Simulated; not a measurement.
System: SnO2 monolayer (1T).

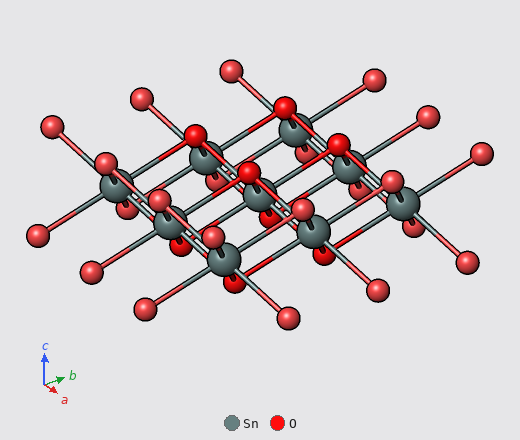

The structure (tin teal, oxygen red). 2×2×1 cells are drawn. Some periodic images of atoms are drawn too.

The cell holds 3 atoms: 1 Sn and 2 O. Cell: a = 3.171 Å, b = 3.171 Å, c = 28.308 Å, α = 90.0°, β = 90.0°, γ = 120.0°. Vacuum lies along c.

```xyz
3
Lattice="3.1705 0.0000 0.0000 -1.5853 2.7458 0.0000 0.0000 0.0000 28.3080" Properties=species:S:1:pos:R:3
Sn    0.0000    0.0000   10.0000
O     0.0000    1.8305   10.9904
O     1.5853    0.9153    9.0096
```

Computed with an electronic-structure code: DFT LDA, scalar-relativistic, plane waves, PAW. Run with cutoff 420 eV, 12×12×1 k-mesh, 6×6×1 q-mesh, fixed occupations. Values taken over the cell's volume include its vacuum. In a sheet or slab the interpolated bending branch near Γ is rough, since the rotational sum rule isn't imposed. Spin-orbit coupling is left out, which can matter for the heavy elements here. The starting cell was built on a prototype and not taken from a measurement.

Phonopy on the run's constants, 21x21x1 mesh, Gaussian sigma 4.7 cm-1. Interpolated from a 6×6×1 q mesh.

Predict the partial phonon density of states against wavenumber.

The top quarter of the spectrum is 95 % motion of O, the lightest element. The most distinct maxima of the partial phonon density of states (O) lie at 402, 456, 538 and 584 cm⁻¹, the highest at 538 cm⁻¹.

The partial phonon density of states has structure finer than the step of the table below, so its rows give means over 25 cm⁻¹, whole bins alone (the curve runs from -10 to 645 cm⁻¹). Peaks (cm⁻¹: height): O 402.2: 0.0437, 455.7: 0.0273, 538.2: 0.0557, 583.5: 0.0384; Sn 93.0: 0.0337, 167.2: 0.0132, 257.9: 0.0148, 451.6: 0.00538.

The partial phonon density of states by wavenumber; means over each step; values in 1/cm⁻¹/cell:

```
wavenumber (cm⁻¹)        O       Sn
               25  0.00105  0.00391
               50  0.00150  0.00633
               75  0.00224   0.0137
              100  0.00197   0.0181
              125   9.0e-4  0.00470
              150  0.00123  0.00825
              175  0.00133   0.0109
              200  0.00118  0.00879
              225  0.00139  0.00767
              250  0.00280   0.0111
              275  0.00216  0.00689
              300   6.3e-6   1.7e-5
              325        0        0
              350   9.3e-6        0
              375  0.00874   3.4e-4
              400   0.0362  0.00284
              425   0.0269  0.00346
              450   0.0238  0.00435
              475   0.0146  0.00116
              500   0.0193   9.3e-4
              525   0.0281  0.00132
              550   0.0293  0.00139
              575   0.0198   6.7e-4
              600   0.0135  0.00142
              625  0.00166   2.9e-4
```

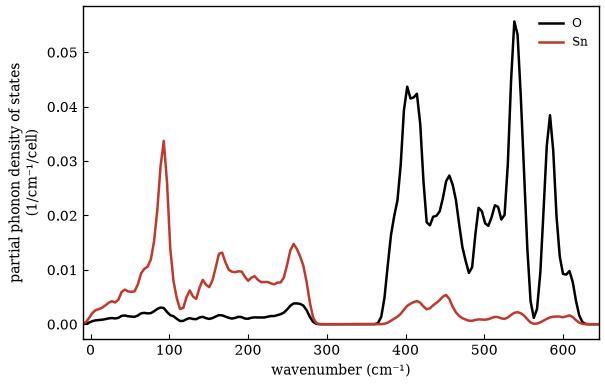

Partial phonon density of states against wavenumber.

The run (DFPT phonons, LDA, SnO2, 3 atoms, k-mesh 12×12×1, cutoff 420 eV, q-mesh 6×6×1) took 4.5 min on 8 threads of Arm Neoverse V2, shared host.

[Logs are printed without paths, hosts, clocks, repeated set-up lines and the standing remarks that a program may print on its own settings, such as how far it seeks lower states.]

[Hosts, paths, dates, database ids (printed as entryN), source tags and the programs' standing remarks are cut or masked in the printed files.]
